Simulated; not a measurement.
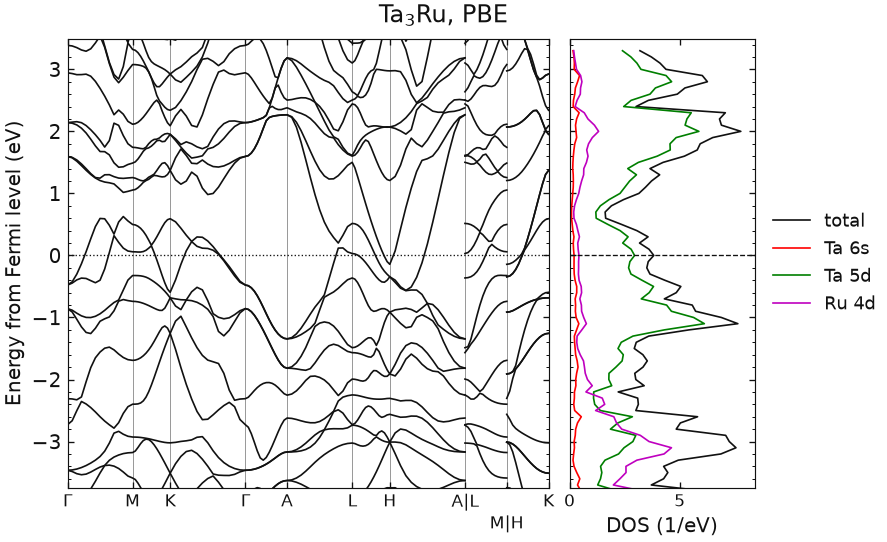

Band structure and density of states. Energies are counted from the Fermi level. The partial curves are projected on Löwdin-orthogonalised atomic shells.

**What lattice type does the k path imply?**

A hexagonal (primitive) lattice: the path Γ–M–K–Γ–A–L–H–A|L–M|H–K runs through the special points of its Brillouin zone.

System: Ta$_{3}$Ru, space group P-3m1 (No. 164), 4 atoms in the cell.

Level of theory: DFT PBE, scalar-relativistic, plane waves, PAW, no spin polarisation, 12×12×8 k mesh, 420 eV cutoff, Gaussian smearing of 0.1 eV.

**Metal, semiconductor or insulator?**

A metal: 4 bands cross the Fermi level along this path.

**Which states dominate at the Fermi level?**

By projected weight, the states within 0.3 eV of the Fermi level are Ta 5d (80 %).

**What is the density of states at the Fermi level?**

The density of states at the Fermi level is about 3.5 per eV and cell (mean within 0.25 eV), or 0.88 per atom.

**On which lines of the path do bands cross the Fermi level?**

Bands cross the Fermi level on Γ–M, M–K, K–Γ, A–L, L–H, H–A, L–M and H–K, and not on Γ–A.

The structure is an invented one, so it need not be a known or stable phase. Spin-orbit coupling is left out, which matters for Ta.

Cost: the PBE single point behind this (4 atoms in its input) took 63 s on one thread of Intel Xeon 6975P-C (Granite Rapids), with a peak memory of 0.75 GiB. Command: `dft run input.yaml --threads 1 --pin off --max-ram 2560MiB --backend cpu --events-out ev --progress --plain --runs-dir out`. The host was shared, and the program was a development build.
